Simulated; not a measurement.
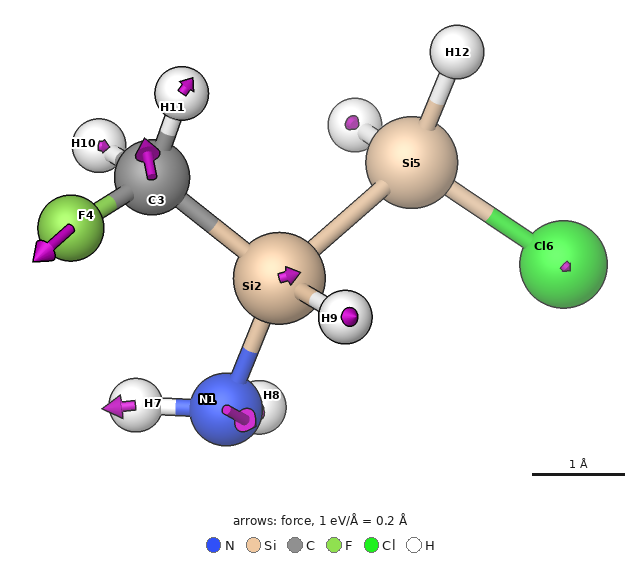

Starting geometry of CH7ClFNSi2 with the computed forces as purple arrows. Style: ball-and-stick. Shown at a tilt.

The run was meant to prepare an end point of a later path (inversion) calculation, from a guessed geometry; whether the relaxed structure still is that end point isn't judged here.

These are results of RKS PBE-D4/def2-SVP, not measurements.

Input
```yaml
crystal:
  periodic: [false, false, false]
  atoms:
    - { symbol: "N", position_ang: [-1.6036, -0.9274, 0.5318] }
    - { symbol: Si, position_ang: [-0.3618, -0.1451, -0.3318] }
    - { symbol: C, position_ang: [1.06, -1.2687, -0.562] }
    - { symbol: F, position_ang: [0.7541, -2.3969, -1.1826] }
    - { symbol: Si, position_ang: [0.4855, 1.7819, 0.6457] }
    - { symbol: Cl, position_ang: [-1.0142, 3.1778, 0.9387] }
    - { symbol: H, position_ang: [-1.30864, -1.83707, 0.78686] }
    - { symbol: H, position_ang: [-1.67899, -0.39602, 1.45204] }
    - { symbol: H, position_ang: [-0.9469, 0.2205, -1.6042] }
    - { symbol: H, position_ang: [1.5358, -1.5667, 0.431] }
    - { symbol: H, position_ang: [1.866, -0.8211, -1.1443] }
    - { symbol: H, position_ang: [1.5306, 2.4255, -0.1927] }
    - { symbol: H, position_ang: [1.0309, 1.5221, 1.9786] }
basis:
  gaussian: { orbitals: def2-SVP }
hamiltonian:
  xc: pbe
  dispersion: d4
relax:
  f_tol: 0.015
  max_steps: 40
```

Run as
```bash
dft run input.yaml --threads 2 --pin off --max-ram 3072MiB --backend cpu --events-out ev --progress --plain --runs-dir out
```

Q: Is this structure relaxed? If not, where do the atoms go?

A: It isn't relaxed: the largest force vector, on F4, is 3.48 eV/Å. The final displacements have little in common with the starting forces (cosine between the two patterns 0.11). Over 19 accepted moves (21 points after the start) the energy falls by 16.0 kcal/mol. The largest force component goes from 2.9 to 0.011 eV/Å. The line search rejected the trial steps at points 9, 13 of the run, counted from 0. The atom that moves furthest after the best rigid fit is Cl6 (0.67 Å). Largest moves by element: Cl 0.67 Å, H 0.56 Å, N 0.43 Å, F 0.26 Å, C 0.21 Å, Si 0.17 Å. Near-neighbour distances that change, for instance: Si2–C3 1.827 → 1.911 Å, C3–F4 1.323 → 1.403 Å, Si2–H9 1.447 → 1.515 Å, N1–Si2 1.703 → 1.745 Å. Among the angles between lasting bonds that change: N1–Si2–Si5 115.7° → 103.3°, N1–Si2–H9 105.5° → 117.6°, Si2–N1–H8 105.1° → 116.9°. Cost: 79 s on 2 threads of Arm Neoverse V1, with other jobs on the host, peak memory 0.19 GiB.
